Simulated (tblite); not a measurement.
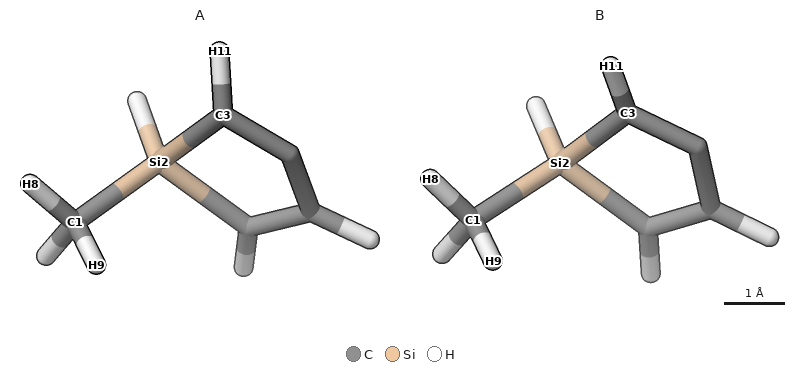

Two geometries of C₅H₇Si (multiplicity 2), drawn at one scale. One is the start of a relaxation, the other its converged end. Style: stick. Shown at a tilt.

The calculation used GFN2-xTB geometry optimisation, gas phase in tblite. 

Question: Which of the two is the end point?

Answer: Structure B is the relaxed one. The energy falls by 14.1 kcal/mol in 50 geometry steps. The largest move after the best rigid fit is that of an H atom, 0.45 Å. By element the largest moves are H 0.45 Å, C 0.19 Å, Si 0.08 Å. Near-neighbour distances that change, for instance: C–Si 1.945 → 1.891 Å, C–Si 1.854 → 1.898 Å, H–Si 1.498 → 1.467 Å, C–C 1.424 → 1.440 Å. Among the angles between lasting bonds that change: C–C–C 132.4° → 120.8°, Si–C–H 118.0° → 126.7°, Si–C–C 98.1° → 106.2°. The run took 0.2 s on 1 thread of Intel(R) Xeon(R) 6975P-C, with other jobs on the host.
